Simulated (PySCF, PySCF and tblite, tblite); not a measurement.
# C6H7NO: conformers and averaged spectra, part 2 of 2

PySCF and tblite. Atoms count from 0.

## Step 6: Averages: properties at PBE0/pcSseg-1

The job: settings as JSON, then the geometry in Å.

```
{"job": {"study": "conf", "smiles": "N#C[C@H]1CC[C@@H]2O[C@@H]21", "search": {"seed": 1474, "n_embed": 60, "ff_keep": 14, "window": 1.0, "nmax": 2, "temps": [180, 250, 273.15, 298.15, 350], "t_ref": 298.15, "order": 0.001, "w0": 200.0}, "level": {"nmr": {"xc": "PBE0", "basis": "pcSseg-1"}, "j": {"xc": "B3LYP", "basis": {"default": "pcSseg-1", "H": "pcJ-1"}, "nuclei": ["H", "F", "P", "Si", "B"]}, "uv": {"xc": "PBE0", "basis": "def2-SVPD", "nstates": 6, "ntriplets": 0}}, "kind": "conf"}, "charge": 0, "multiplicity": 1}
N      2.657853     0.005085     1.560969
C      1.923152     0.190469     0.705230
C      0.986694     0.402910    -0.371001
C      0.262086    -0.909558    -0.751529
C     -0.977101    -0.977259     0.153040
C     -1.316489     0.476926     0.404030
O     -1.267750     1.297999    -0.730827
C     -0.148672     1.304771     0.103475
H      1.522741     0.831784    -1.223183
H      0.908372    -1.777747    -0.632547
H     -0.049490    -0.842128    -1.793574
H     -1.794119    -1.517058    -0.323305
H     -0.747093    -1.452740     1.108051
H     -2.046782     0.742193     1.157500
H      0.082184     2.232342     0.611759
```

Output:

```text
conformer  sym    E(xTB)   E(DFT)   G(298.15 K)  weight  dipole/D
    1     C1      0.000    0.000    0.000   1.0000    2.502

mean shielding (ppm) by class
class atoms           180 K      250 K   273.15 K   298.15 K      350 K
  0 N  0            -34.463    -34.463    -34.463    -34.463    -34.463
  1 C  1             62.595     62.595     62.595     62.595     62.595
  2 C  2            157.518    157.518    157.518    157.518    157.518
  3 C  3            158.685    158.685    158.685    158.685    158.685
  4 C  4            158.002    158.002    158.002    158.002    158.002
  5 C  5            132.494    132.494    132.494    132.494    132.494
  6 O  6            310.478    310.478    310.478    310.478    310.478
  7 C  7            131.219    131.219    131.219    131.219    131.219
  8 H  8             28.867     28.867     28.867     28.867     28.867
  9 H  9             29.959     29.959     29.959     29.959     29.959
 10 H  10            29.901     29.901     29.901     29.901     29.901
 11 H  11            29.653     29.653     29.653     29.653     29.653
 12 H  12            29.937     29.937     29.937     29.937     29.937
 13 H  13            28.465     28.465     28.465     28.465     28.465
 14 H  14            28.445     28.445     28.445     28.445     28.445
```

Run time: 4.1 min. Hardware: 1 thread of Intel Xeon at 2.50GHz, shared host. This counts the runs that the step sums up.

The search (ETKDG and KDG, MMFF94s, GFN2-xTB) embedded 60 structures, kept 2 distinct ones after the force field and 2 after xTB; 1 was carried on (window 1.0 kcal/mol at the search's own energies). Energies: PBE0/pcSseg-1 with D3(BJ).

Conformer by conformer (298 K):

| no. | group | mirror pair | ΔE xTB | ΔE DFT | ΔG | weight (%) | μ (D) | A, B, C (GHz) |
| --- | --- | --- | --- | --- | --- | --- | --- | --- |
| 1 | C1 | no | 0.00 | 0.00 | 0.00 | 100.0 | 2.50 | 4.16, 1.75, 1.54 |

Energies in kcal/mol. ΔG holds xTB vibrations and rotation, symmetry numbers and mirror pairs.

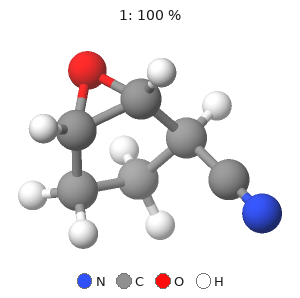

The one conformer.

Shifts against references run at the same level (¹⁵N NH3 267.7, ¹H TMS 31.72, ¹³C TMS 186.9, ¹⁷O H2O 336.1 ppm of shielding), by class of atoms, at 298 K:

| atoms | environment | average |
| --- | --- | --- |
| C1 | nitrile carbon | 124.3 |
| C7 | epoxide ring carbon | 55.7 |
| C5 | epoxide ring carbon | 54.4 |
| C2 | sp3 CH α to a nitrile | 29.4 |
| C4 | sp3 CH2 in a ring | 28.9 |
| C3 | sp3 CH2 in a ring | 28.2 |
| H14 | hydrogen on an epoxide ring carbon | 3.27 |
| H13 | hydrogen on an epoxide ring carbon | 3.25 |
| H8 | hydrogen on an sp3 CH α to a nitrile | 2.85 |
| H11 | hydrogen on an sp3 CH2 in a ring | 2.06 |
| H10 | hydrogen on an sp3 CH2 in a ring | 1.82 |
| H12 | hydrogen on an sp3 CH2 in a ring | 1.78 |
| H9 | hydrogen on an sp3 CH2 in a ring | 1.76 |
| N0 | nitrile nitrogen | 302.2 |
| O6 | ether oxygen | 25.6 |

Couplings (Hz, B3LYP/pcSseg-1+pcJ-1; one pair named for each class), from conformers that hold 100 % of the weight:

| pair | bonds | average |
| --- | --- | --- |
| H11–H12 | 2 | -13.9 |
| H9–H10 | 2 | -13.7 |
| H10–H12 | 3 | 11.5 |
| H8–H10 | 3 | 9.3 |
| H9–H12 | 3 | 9.1 |
| H10–H11 | 3 | 8.7 |
| H13–H14 | 3 | 2.4 |
| H12–H13 | 3 | 1.5 |
| H8–H14 | 3 | 0.8 |
| H11–H13 | 3 | 0.7 |
| H8–H12 | 4 | -0.8 |
| H8–H11 | 4 | -0.7 |
| H10–H13 | 4 | -0.6 |
| H10–H14 | 4 | -0.6 |

Effective distances for nuclear Overhauser effects, ⟨r⁻⁶⟩^(−1/6) over all pairs of two classes (Å): H9···H10 1.77; H11···H12 1.77; H8···H10 2.37; H10···H11 2.38; H9···H12 2.42; H12···H13 2.55; H13···H14 2.66; H11···H13 2.71.

Lowest and brightest singlet by conformer (PBE0/def2-SVPD): no. 1 7.51 and 7.72 eV.

## Step 7: Shieldings, conformer 1: PBE0/IGLO-II

The job: settings as JSON, then the geometry in Å.

```
{"job": {"xc": "PBE0", "basis": "IGLO-II", "kind": "nmr", "pop": false}, "charge": 0, "multiplicity": 1}
N      2.657853     0.005085     1.560969
C      1.923152     0.190469     0.705230
C      0.986694     0.402910    -0.371001
C      0.262086    -0.909558    -0.751529
C     -0.977101    -0.977259     0.153040
C     -1.316489     0.476926     0.404030
O     -1.267750     1.297999    -0.730827
C     -0.148672     1.304771     0.103475
H      1.522741     0.831784    -1.223183
H      0.908372    -1.777747    -0.632547
H     -0.049490    -0.842128    -1.793574
H     -1.794119    -1.517058    -0.323305
H     -0.747093    -1.452740     1.108051
H     -2.046782     0.742193     1.157500
H      0.082184     2.232342     0.611759
```

Output:

```text
coarse grid: 13008 points
cycle   1  E = -362.3606825698  dE =  1.476e+00  |g| = 6.825e-01  |ddm| = 3.214e+00
cycle   2  E = -362.1229623659  dE =  2.377e-01  |g| = 1.301e+00  |ddm| = 1.796e+00
cycle   3  E = -362.4499169246  dE = -3.270e-01  |g| = 1.688e-01  |ddm| = 1.264e+00
cycle   4  E = -362.4542953260  dE = -4.378e-03  |g| = 9.657e-02  |ddm| = 1.521e-01
cycle   5  E = -362.4560648967  dE = -1.770e-03  |g| = 2.514e-02  |ddm| = 7.098e-02
cycle   6  E = -362.4561902103  dE = -1.253e-04  |g| = 5.187e-03  |ddm| = 2.534e-02
cycle   7  E = -362.4561954711  dE = -5.261e-06  |g| = 1.211e-03  |ddm| = 5.119e-03
final grid: 127056 points
cycle   8  E = -362.4445071681  dE = -8.054e-05  |g| = 1.163e-02  |ddm| = 3.478e-02
cycle   9  E = -362.4444714133  dE =  3.575e-05  |g| = 1.823e-02  |ddm| = 2.267e-02
cycle  10  E = -362.4445316329  dE = -6.022e-05  |g| = 1.780e-03  |ddm| = 1.580e-02
cycle  11  E = -362.4445321912  dE = -5.584e-07  |g| = 5.761e-04  |ddm| = 1.834e-03
cycle  12  E = -362.4445322330  dE = -4.182e-08  |g| = 3.582e-04  |ddm| = 4.988e-04
cycle  13  E = -362.4445322600  dE = -2.694e-08  |g| = 6.175e-05  |ddm| = 2.342e-04
cycle  14  E = -362.4445322608  dE = -7.685e-10  |g| = 9.324e-06  |ddm| = 5.428e-05
converged SCF energy = -362.4445322608

GIAO shielding tensors (ppm)
atom      isotropic    diamagn.    paramagn.     s11        s22        s33       span
  0 N      -26.843     338.603    -365.446   -191.926   -182.227    293.623    485.549
  1 C       66.630     261.120    -194.489    -52.117    -43.372    295.380    347.498
  2 C      159.138     246.151     -87.013    143.217    163.024    171.173     27.957
  3 C      160.726     244.565     -83.838    136.616    164.471    181.093     44.477
  4 C      160.057     244.123     -84.066    139.970    161.984    178.216     38.245
  5 C      134.075     249.894    -115.819     88.127    128.654    185.443     97.315
  6 O      311.353     395.587     -84.234    165.381    377.498    391.179    225.798
  7 C      132.940     248.261    -115.321     90.126    124.712    183.984     93.858
  8 H       29.262      28.628       0.634     24.950     27.285     35.551     10.601
  9 H       30.329      30.155       0.173     25.518     28.465     37.003     11.485
 10 H       30.326      30.605      -0.279     25.883     27.179     37.917     12.034
 11 H       30.091      29.541       0.550     25.672     27.466     37.134     11.462
 12 H       30.275      30.550      -0.276     26.013     27.611     37.200     11.187
 13 H       28.867      29.923      -1.056     22.636     26.117     37.848     15.212
 14 H       28.861      29.594      -0.733     22.478     26.886     37.218     14.740
```

Run time: 66 s. Hardware: 1 thread of Intel Xeon at 2.50GHz, shared host; peak memory 0.97 GiB.

In short: HOMO -8.18 eV, LUMO 0.67 eV; dipole 2.53 D.

## Step 8: Boltzmann average: properties at PBE0/IGLO-II

The job: settings as JSON, then the geometry in Å.

```
{"job": {"study": "conf", "smiles": "N#C[C@H]1CC[C@@H]2O[C@@H]21", "search": {"seed": 1474, "n_embed": 60, "ff_keep": 14, "window": 1.0, "nmax": 2, "temps": [180, 250, 273.15, 298.15, 350], "t_ref": 298.15, "order": 0.001, "w0": 200.0}, "level": {"nmr": {"xc": "PBE0", "basis": "IGLO-II"}, "change": "PBE0/IGLO-II", "top": 4}, "kind": "conf"}, "charge": 0, "multiplicity": 1}
N      2.657853     0.005085     1.560969
C      1.923152     0.190469     0.705230
C      0.986694     0.402910    -0.371001
C      0.262086    -0.909558    -0.751529
C     -0.977101    -0.977259     0.153040
C     -1.316489     0.476926     0.404030
O     -1.267750     1.297999    -0.730827
C     -0.148672     1.304771     0.103475
H      1.522741     0.831784    -1.223183
H      0.908372    -1.777747    -0.632547
H     -0.049490    -0.842128    -1.793574
H     -1.794119    -1.517058    -0.323305
H     -0.747093    -1.452740     1.108051
H     -2.046782     0.742193     1.157500
H      0.082184     2.232342     0.611759
```

Output:

```text
conformer  sym    E(xTB)   E(DFT)   G(298.15 K)  weight  dipole/D
    1     C1      0.000    0.000    0.000   1.0000    2.531

mean shielding (ppm) by class
class atoms           180 K      250 K   273.15 K   298.15 K      350 K
  0 N  0            -26.843    -26.843    -26.843    -26.843    -26.843
  1 C  1              66.63      66.63      66.63      66.63      66.63
  2 C  2            159.138    159.138    159.138    159.138    159.138
  3 C  3            160.726    160.726    160.726    160.726    160.726
  4 C  4            160.057    160.057    160.057    160.057    160.057
  5 C  5            134.075    134.075    134.075    134.075    134.075
  6 O  6            311.353    311.353    311.353    311.353    311.353
  7 C  7             132.94     132.94     132.94     132.94     132.94
  8 H  8             29.262     29.262     29.262     29.262     29.262
  9 H  9             30.329     30.329     30.329     30.329     30.329
 10 H  10            30.326     30.326     30.326     30.326     30.326
 11 H  11             30.09      30.09      30.09      30.09      30.09
 12 H  12            30.275     30.275     30.275     30.275     30.275
 13 H  13            28.867     28.867     28.867     28.867     28.867
 14 H  14            28.861     28.861     28.861     28.861     28.861
```

Wall time 66 s (1 thread of Intel Xeon at 2.50GHz, shared host). This counts the runs that the step sums up.

Against the first level, at 298 K (shifts, ppm; largest changes first):

| atoms | PBE0/pcSseg-1 | PBE0/IGLO-II | change |
| --- | --- | --- | --- |
| N0 | 302.2 | 294.0 | -8.2 |
| C1 | 124.3 | 122.4 | -1.9 |
| O6 | 25.6 | 24.8 | -0.8 |
| C5 | 54.4 | 54.9 | +0.5 |
| C2 | 29.4 | 29.9 | +0.5 |
| C7 | 55.7 | 56.1 | +0.4 |
| C3 | 28.2 | 28.3 | +0.1 |
| H11 | 2.06 | 2.01 | -0.05 |
| H12 | 1.78 | 1.83 | +0.05 |
| C4 | 28.9 | 29.0 | +0.0 |

Weights: from PBE0/pcSseg-1 energies 1: 100 %; from PBE0/IGLO-II energies 1: 100 % (with a dispersion term where the level has one and the same thermal terms, so they don't follow from the SCF energies alone). Times: 4.1 min and 66 s.

## Step 9: Summary of results

What follows sums up all 2 parts.

```
                           quantity                                                 value
                         conformers  1; the first in weight is no. 1 (C1), 100 % at 298 K
            root-mean-square dipole                                                2.50 D
averaged ¹³C shifts (PBE0/pcSseg-1)               124.3, 55.7, 54.4, 29.4, 28.9, 28.2 ppm
 averaged ¹H shifts (PBE0/pcSseg-1)          3.27, 3.25, 2.85, 2.06, 1.82, 1.78, 1.76 ppm
```

**Reading.** The search found one conformer in the window, so the averages are its own values. Between PBE0/pcSseg-1 and PBE0/IGLO-II, N0 changes most, by 8.2 ppm.
